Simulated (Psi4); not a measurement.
## Single-point calculation of H₂O₃

The run: single-point calculation of H₂O₃, SMILES OOO. Method and program: B3LYP/def2-TZVPD, RKS (Psi4 1.11).

The geometry comes from this level: GFN2-xTB.

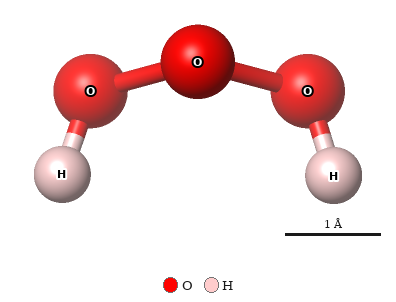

The structure (ball-and-stick view, seen on its broad side). Bond lengths as drawn: H–O 0.97 Å and O–O 1.39 Å.

The input (input.inp)
```
memory 1600 mb

molecule molecule1 {
  0 1
  O     -0.984020    -0.692710    -0.137760
  O     -0.127030    -0.049090     0.747210
  O      1.176430    -0.056790     0.262120
  H     -1.378730    -0.001520    -0.695970
  H      1.313340     0.800110    -0.175600
  symmetry c1
}

set globals {
  puream               true
  scf_type             pk
  dft_radial_points    150
  dft_spherical_points 974
}

e, wfn = energy('b3lyp/def2-TZVPD', return_wfn=True)
```

Launch command:
```bash
psi4 input.inp input.out -n 1
```

Output
```
Psi4 1.11 release

   => Loading Basis Set <=

    Name: DEF2-TZVPD
    Role: ORBITAL
    Keyword: BASIS

         ---------------------------------------------------------
                                   SCF
                              RKS Reference
                        1 Threads,   1525 MiB Core
         ---------------------------------------------------------

  ==> Geometry <==

    Molecular point group: c1
    Full point group: C1

    Geometry (in Angstrom), charge = 0, multiplicity = 1:

       Center              X                  Y                   Z               Mass
    ------------   -----------------  -----------------  -----------------  -----------------
         O           -1.003616762387    -0.453341088388    -0.399003895232    15.994914619570
         O           -0.146626762387     0.190278911612     0.485966104768    15.994914619570
         O            1.156833237613     0.182578911612     0.000876104768    15.994914619570
         H           -1.398326762387     0.237848911612    -0.957213895232     1.007825032230
         H            1.293743237613     1.039478911612    -0.436843895232     1.007825032230

  Running in c1 symmetry.

  Rotational constants: A =      1.97183  B =      0.35458  C =      0.31859 [cm^-1]
  Rotational constants: A =  59113.88536  B =  10629.92024  C =   9551.09258 [MHz]
  Nuclear repulsion =   79.947325903198717

  Charge       = 0
  Multiplicity = 1
  Electrons    = 26
  Nalpha       = 13
  Nbeta        = 13

  ==> Algorithm <==

  SCF Algorithm Type is PK.
  DIIS enabled.
  MOM disabled.
  Fractional occupation disabled.
  Guess Type is SAD.
  Energy threshold   = 1.00e-06
  Density threshold  = 1.00e-06
  Integral threshold = 1.00e-12

  ==> Primary Basis <==

  Basis Set: DEF2-TZVPD
    Blend: DEF2-TZVPD
    Number of shells: 52
    Number of basis functions: 138
    Number of Cartesian functions: 156
    Spherical Harmonics?: true
    Max angular momentum: 3

  ==> DFT Potential <==

   => LibXC <=

    Version 7.1.2

   => Composite Functional: B3LYP <=

    B3LYP Hyb-GGA Exchange-Correlation Functional

    Deriv               =              1
    GGA                 =           TRUE
    Meta                =          FALSE

    Exchange Hybrid     =           TRUE
    MP2 Hybrid          =          FALSE

   => Exchange Functionals <=

    0.0800   Slater exchange
    0.7200         Becke 88

   => Exact (HF) Exchange <=

    0.2000               HF

   => Correlation Functionals <=

    0.1900   Vosko, Wilk & Nusair (VWN5_RPA)
    0.8100   Lee, Yang & Parr

   => LibXC Density Thresholds  <==

    XC_HYB_GGA_XC_B3LYP:  1.00E-15

   => Molecular Quadrature <=

    Radial Scheme          =       TREUTLER
    Pruning Scheme         =           NONE
    Nuclear Scheme         =       TREUTLER

    Blocking Scheme        =         OCTREE
    BS radius alpha        =              1
    Pruning alpha          =              1
    Radial Points          =            150
    Spherical Points       =            974
    Total Points           =         706039
    Total Blocks           =           4794
    Max Points             =            256
    Max Functions          =            137
    Weights Tolerance      =       1.00E-15

  ==> Integral Setup <==

  Using in-core PK algorithm.
   Calculation information:
      Number of atoms:                   5
      Number of AO shells:              52
      Number of primitives:             83
      Number of atomic orbitals:       156
      Number of basis functions:       138

      Integral cutoff                 1.00e-12
      Number of threads:                 1

  Performing in-core PK
  Using 91996872 doubles for integral storage.
  We computed 920552 shell quartets total.
  Whereas there are 950131 unique shell quartets.

  ==> DiskJK: Disk-Based J/K Matrices <==

    J tasked:                  Yes
    K tasked:                  Yes
    wK tasked:                  No
    Memory [MiB]:             1029
    Schwarz Cutoff:          1E-12

  Cached 4.5% of DFT collocation blocks in 0.106 [GiB].

  Minimum eigenvalue in the overlap matrix is 3.0672307233E-04.
  Reciprocal condition number of the overlap matrix is 3.5866719688E-05.
    Using symmetric orthogonalization.

  ==> Pre-Iterations <==

  SCF Guess: Superposition of Atomic Densities via on-the-fly atomic UHF (no occupation information).

   -------------------------
    Irrep   Nso     Nmo
   -------------------------
     A        138     138
   -------------------------
    Total     138     138
   -------------------------

  ==> Iterations <==

                        Total Energy        Delta E     RMS |[F,P]|

   @RKS iter SAD:  -226.29252037134731   -2.26293e+02   0.00000e+00
   @RKS iter   1:  -226.64699159578865   -3.54471e-01   4.73933e-03 DIIS/ADIIS
   @RKS iter   2:  -226.43369712243441    2.13294e-01   7.31525e-03 DIIS/ADIIS
   @RKS iter   3:  -226.78238536231575   -3.48688e-01   1.24485e-03 DIIS/ADIIS
   @RKS iter   4:  -226.79079914892355   -8.41379e-03   4.21318e-04 DIIS/ADIIS
   @RKS iter   5:  -226.79200467394531   -1.20553e-03   5.88723e-05 DIIS
   @RKS iter   6:  -226.79202756246221   -2.28885e-05   6.68151e-06 DIIS
   @RKS iter   7:  -226.79202783148736   -2.69025e-07   2.53231e-06 DIIS
   @RKS iter   8:  -226.79202785393340   -2.24460e-08   1.80672e-06 DIIS
   @RKS iter   9:  -226.79202787583486   -2.19015e-08   1.20284e-07 DIIS
  Energy and wave function converged.

  ==> Post-Iterations <==

   Electrons on quadrature grid:
      Ntotal   =   25.9999999968 ; deviation = -3.183e-09

    Orbital Energies [Eh]
    ---------------------

    Doubly Occupied:

       1A    -19.260744     2A    -19.208426     3A    -19.208297
       4A     -1.213349     5A     -1.053114     6A     -0.850524
       7A     -0.597077     8A     -0.552646     9A     -0.491045
      10A     -0.443275    11A     -0.338035    12A     -0.337696
      13A     -0.306162

    Virtual:

      14A     -0.023944    15A      0.001411    16A      0.002825
      17A      0.059836    18A      0.062098    19A      0.078910
      20A      0.088569    21A      0.103077    22A      0.108617
      23A      0.112809    24A      0.122518    25A      0.147956
      26A      0.169510    27A      0.192618    28A      0.218599
      29A      0.230330    30A      0.231810    31A      0.255873
      32A      0.268694    33A      0.277771    34A      0.290108
      35A      0.318741    36A      0.381057    37A      0.402294
      38A      0.425565    39A      0.433318    40A      0.446595
      41A      0.473302    42A      0.486457    43A      0.496103
      44A      0.514985    45A      0.520913    46A      0.530472
      47A      0.551000    48A      0.601864    49A      0.646335
      50A      0.670287    51A      0.681278    52A      0.731902
      53A      0.746229    54A      0.753623    55A      0.833121
      56A      0.838627    57A      0.855873    58A      0.871564
      59A      0.914751    60A      0.960979    61A      0.966207
      62A      1.008901    63A      1.202744    64A      1.220838
      65A      1.407948    66A      1.482262    67A      1.534252
      68A      1.565651    69A      1.606237    70A      1.684941
      71A      1.700711    72A      1.777510    73A      1.800800
      74A      1.906206    75A      1.909325    76A      1.948188
      77A      2.068503    78A      2.162787    79A      2.164368
      80A      2.298715    81A      2.353603    82A      2.377038
      83A      2.469926    84A      2.485129    85A      2.593036
      86A      2.689017    87A      2.770539    88A      2.809469
      89A      2.846607    90A      2.868372    91A      2.940755
      92A      2.995115    93A      3.122374    94A      3.236102
      95A      3.246354    96A      3.788665    97A      3.831355
      98A      4.107651    99A      4.197346   100A      4.558646
     101A      4.678895   102A      4.723169   103A      4.782180
     104A      4.866106   105A      4.909683   106A      4.998930
     107A      5.100495   108A      5.303250   109A      5.347941
     110A      5.348762   111A      5.397688   112A      5.532281
     113A      5.680792   114A      5.961348   115A      5.966932
     116A      6.097912   117A      6.124634   118A      6.186507
     119A      6.377676   120A      6.392839   121A      6.412991
     122A      6.417565   123A      6.470200   124A      6.476100
     125A      6.497676   126A      6.685708   127A      6.812243
     128A      6.831655   129A      6.888690   130A      7.150627
     131A      7.188960   132A      7.242578   133A      7.373649
     134A      8.088003   135A      8.316571   136A     43.479862
     137A     43.905522   138A     44.311959

    Final Occupation by Irrep:
              A
    DOCC [    13 ]
    NA   [    13 ]
    NB   [    13 ]

  @RKS Final Energy:  -226.79202787583486

   => Energetics <=

    Nuclear Repulsion Energy =             79.9473259031987169
    One-Electron Energy =                -470.4298032972056944
    Two-Electron Energy =                 185.0382201926156540
    DFT Exchange-Correlation Energy =     -21.3477706744435309
    Empirical Dispersion Energy =           0.0000000000000000
    VV10 Nonlocal Energy =                  0.0000000000000000
    Total Energy =                       -226.7920278758348616

Computation Completed

Properties will be evaluated at   0.000000,   0.000000,   0.000000 [a0]

Properties computed using the SCF density matrix

 Multipole Moments:

 ------------------------------------------------------------------------------------
     Multipole            Electronic (a.u.)      Nuclear  (a.u.)        Total (a.u.)
 ------------------------------------------------------------------------------------

 L = 1.  Multiply by 2.5417464519 to convert [e a0] to [Debye]
 Dipole X            :         -0.0503005           -0.0980122           -0.1483127
 Dipole Y            :         -0.2171756            1.1970691            0.9798935
 Dipole Z            :          0.5928622           -1.3064646           -0.7136024
 Magnitude           :                                                    1.2212356

 ------------------------------------------------------------------------------------

	total time  =         25 seconds =       0.42 minutes

    Psi4 run time: 0:00:24.87
```

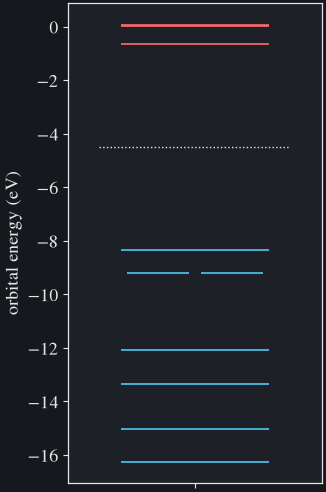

Orbital energies near the frontier; the dotted line parts filled from empty levels, and levels within 0.02 eV of each other stand side by side. Highest filled −8.33 eV, lowest empty −0.65 eV, 7.68 eV apart.

Summary

```csv
quantity,value
outcome,converged
total energy,−226.792028 hartree
basis functions,138
HOMO,−8.33 eV
LUMO,−0.65 eV
dipole moment,3.10 D
hardware,"1 thread of Intel Xeon (Granite Rapids), 64 GiB of memory available, shared host"
wall time,26 s
peak memory,1.1 GiB
```
